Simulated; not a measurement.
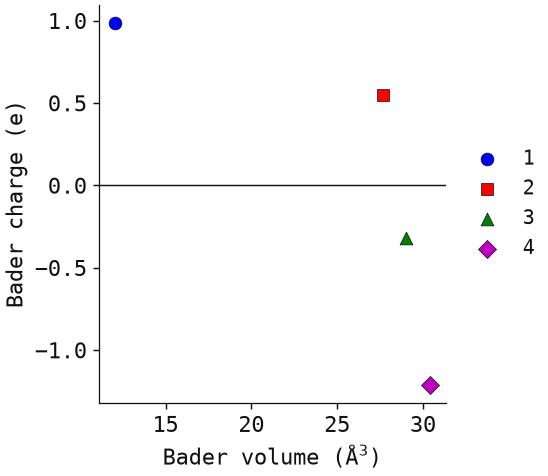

Bader charges of the atoms (positive: electrons lost), against the volumes of their basins.

Structure: CeMgNbAg (defect cell), 4 atoms in the cell.

Method: DFT with PBE, PAW plane waves, spin-polarised, 4×5×4 k mesh, 420 eV cutoff, Fermi-Dirac smearing of 0.1 eV.

> Which number is which element?

1 is Mg; 2 is Ce; 3 is Nb; 4 is Ag. The Bader charges are Mg +0.98 e, Ce +0.55 e, Nb −0.32 e and Ag −1.21 e.

The run may have settled in a state above the lowest, so this need not be the ground state. Some starting moments didn't survive the run.

Cost: the run behind this (4 atoms in its input) needed 2.1 min (wall time) on one thread (processor not recorded). The program was a development build.
